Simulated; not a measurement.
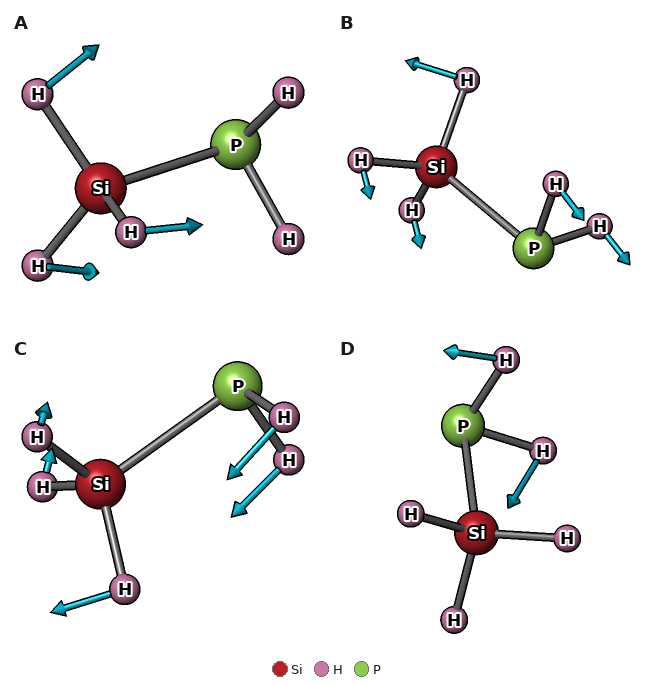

4 normal modes of one molecule or complex, as arrows. Harmonic vibrations computed with RKS PBE0-D4/def2-TZVP at a stationary point of the same level.

Question: Match the panels to the wavenumbers 477 cm⁻¹, 721 cm⁻¹, 898 cm⁻¹, 1090 cm⁻¹.

Answer: A: 898 cm⁻¹, angle bending
B: 477 cm⁻¹, H–Si–P bending
C: 721 cm⁻¹, H–P–Si bending
D: 1090 cm⁻¹, H–P–H bending

Cost: a run of the PBE0-D4/def2-TZVP vibrational analysis behind this (7 atoms in its input) took 21 s (wall time) on 4 threads of Arm Neoverse V1. The host was shared, so the time is rough. The program was a development build.
